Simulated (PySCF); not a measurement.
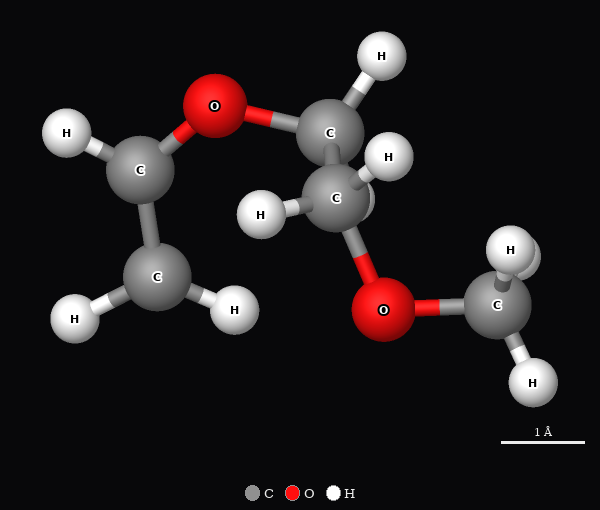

The structure (ball-and-stick view, seen at a tilt).

# C5H10O2: NMR shielding calculation

The run: NMR shielding calculation of C5H10O2 (2-methoxyethyl vinyl ether). Method and program: GIAO PBE0/pcSseg-1 NMR shielding, non-relativistic, gas phase (PySCF 2.14.0).

The geometry comes from this level: GFN2-xTB, MD frame at 1068 fs, 600 K. Figures and captions count atoms from 1; the log counts them from 0 in places.

The input
```
{"job": {"kind": "nmr", "xc": "PBE0", "basis": "pcSseg-1", "pop": false}, "charge": 0, "multiplicity": 1}
C     -1.711613     1.255764     2.118470
C     -1.340291     2.182365     1.147682
O     -0.318228     2.078283     0.371229
C      0.534618     0.921968     0.324700
C      1.542666     1.280499     1.494794
O      1.610476     0.197779     2.515019
C      2.470091    -0.808011     2.109551
H     -2.710102     1.570954     2.693439
H     -1.319245     0.292466     2.178615
H     -1.689565     3.138373     1.037831
H      0.010158     0.004826     0.729149
H      1.042246     0.843522    -0.679767
H      2.604767     1.424704     1.142361
H      1.427999     2.197316     2.117736
H      1.930944    -1.257800     1.179085
H      2.688704    -1.478411     2.878282
H      3.363414    -0.157125     1.781795
```

The first line tells a small driver script what to run in PySCF; the rest is the geometry in Å.

Launch command:
```bash
OMP_NUM_THREADS=1 python <driver script> task.json out
```

What the program printed
```
coarse grid: 13808 points
cycle   1  E = -346.2669873812  dE =  7.445e-01  |g| = 7.282e-01  |ddm| = 3.404e+00
cycle   2  E = -346.1466717355  dE =  1.203e-01  |g| = 1.093e+00  |ddm| = 1.406e+00
cycle   3  E = -346.3672167572  dE = -2.205e-01  |g| = 9.722e-02  |ddm| = 9.349e-01
cycle   4  E = -346.3686492607  dE = -1.433e-03  |g| = 4.671e-02  |ddm| = 9.008e-02
cycle   5  E = -346.3690719954  dE = -4.227e-04  |g| = 1.081e-02  |ddm| = 3.501e-02
cycle   6  E = -346.3690933230  dE = -2.133e-05  |g| = 3.628e-03  |ddm| = 9.039e-03
cycle   7  E = -346.3690963451  dE = -3.022e-06  |g| = 1.058e-03  |ddm| = 3.318e-03
final grid: 132176 points
cycle   8  E = -346.4330104321  dE = -2.814e-05  |g| = 1.326e-02  |ddm| = 2.364e-02
cycle   9  E = -346.4329702372  dE =  4.019e-05  |g| = 2.023e-02  |ddm| = 1.872e-02
cycle  10  E = -346.4330420563  dE = -7.182e-05  |g| = 1.565e-03  |ddm| = 1.183e-02
cycle  11  E = -346.4330426190  dE = -5.627e-07  |g| = 3.691e-04  |ddm| = 1.525e-03
cycle  12  E = -346.4330426441  dE = -2.509e-08  |g| = 2.057e-04  |ddm| = 4.314e-04
cycle  13  E = -346.4330426539  dE = -9.836e-09  |g| = 3.521e-05  |ddm| = 1.679e-04
cycle  14  E = -346.4330426541  dE = -1.824e-10  |g| = 1.580e-05  |ddm| = 3.341e-05
```

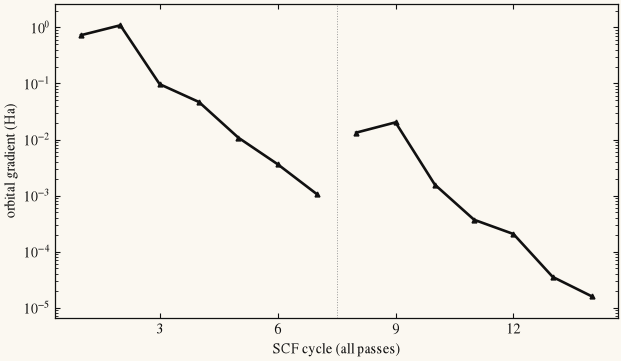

Convergence of the self-consistent field: orbital gradient against the SCF cycle. The dotted line marks the change from a coarse to the final integration grid. The first 7 cycles use a coarse grid, the final grid takes over at cycle 8, and the field converges after 14 cycles in all.

```
converged SCF energy = -346.4330426541

GIAO shielding tensors (ppm)
atom      isotropic    diamagn.    paramagn.     s11        s22        s33       span
  0 C       90.102     256.956    -166.853    -11.537    111.017    170.827    182.364
  1 C       25.925     250.447    -224.522    -95.266     61.034    112.006    207.272
  2 O      176.651     396.937    -220.286     55.146    161.625    313.182    258.036
  3 C      107.659     245.265    -137.605     87.701    100.767    134.510     46.809
  4 C       88.308     245.781    -157.474     42.366     70.936    151.621    109.254
  5 O      250.306     396.287    -145.980    152.320    264.711    333.888    181.568
  6 C      110.664     251.843    -141.180     69.615    100.522    161.854     92.239
  7 H       25.700      24.717       0.983     23.523     24.707     28.868      5.345
  8 H       27.184      34.442      -7.258     24.100     25.990     31.462      7.362
  9 H       25.739      30.831      -5.092     22.533     25.982     28.702      6.169
 10 H       25.999      32.084      -6.085     24.014     25.798     28.186      4.172
 11 H       25.830      29.893      -4.063     21.760     26.160     29.570      7.810
 12 H       27.735      30.385      -2.649     25.039     28.071     30.096      5.057
 13 H       26.081      29.395      -3.315     23.409     25.710     29.123      5.714
 14 H       26.440      30.203      -3.764     21.928     25.092     32.299     10.371
 15 H       28.056      30.336      -2.280     24.955     25.765     33.448      8.494
 16 H       26.917      28.628      -1.711     23.123     25.077     32.552      9.428
```

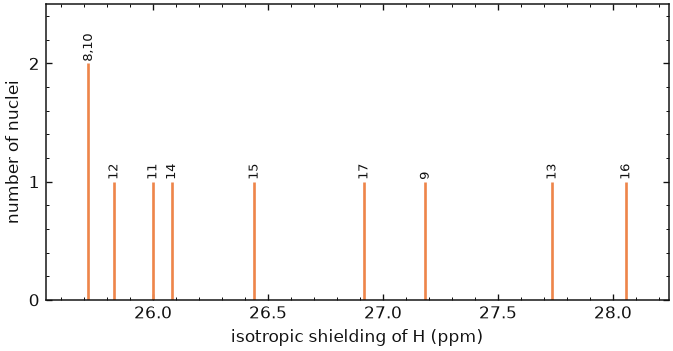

Isotropic shieldings of the hydrogen nuclei in this fixed geometry, labelled by atom number; shielding grows to the right, so chemical shift grows to the left. The least shielded is H8 (25.7 ppm), the most shielded H16 (28.1 ppm).

Summary

| quantity | value |
| --- | --- |
| outcome | converged |
| total energy | −346.433043 hartree |
| HOMO | −6.14 eV |
| LUMO | 0.78 eV |
| dipole moment | 2.17 D |
| isotropic shielding, C | 25.9 to 110.7 ppm |
| isotropic shielding, O | 176.7 to 250.3 ppm |
| isotropic shielding, H | 25.7 to 28.1 ppm |
| hardware | 1 CPU thread, shared host |
| wall time | 23 s |
| peak memory | 0.79 GiB |

Hardware used: one thread of Intel Xeon Platinum 8488C. The machine was shared with other jobs.
